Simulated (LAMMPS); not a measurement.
# From melt to solid: amorphous HgSe₀.₂₄S₀.₇₆

66 atoms are held at 2500 K as a melt and then, over the shaded 20 ps, cooled to 500 K at 100 K/ps at fixed volume, with the Stillinger–Weber potential of Zhou and co-workers (2013) in LAMMPS; the cell has 7.67 g/cm³. Dots are single snapshots, and so few atoms make the temperature jump about.

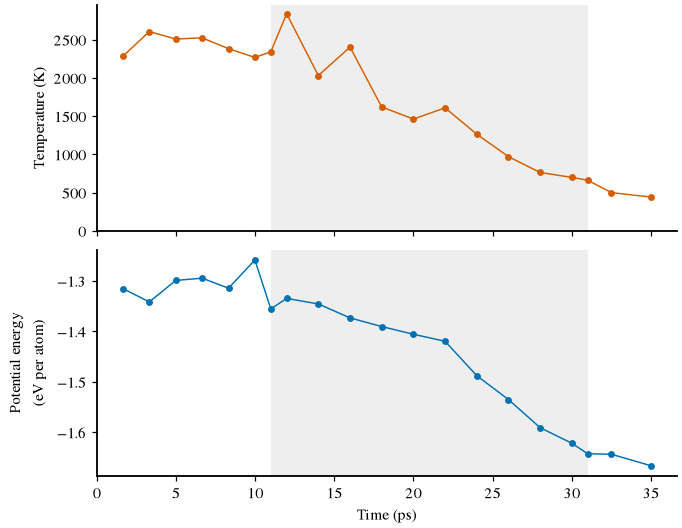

From the melt to the end the potential energy falls by 0.35 eV per atom. Atoms that swing about fixed places lose 3/2 k_B of it for each kelvin, 0.25 eV from the mean 2406 K of the melt to 472 K; the other 0.10 eV goes with the change of structure, and with the wider swings of a melt. 100 K/ps is 1 × 10¹⁴ K/s, far faster than bulk samples can be quenched.

Unless a measurement is named, the values are calculated.

The run (LAMMPS, preparing the cell, Hg33Se8S25, 66 atoms) took 4.1 s on 1 thread of Arm Neoverse V2, shared host.
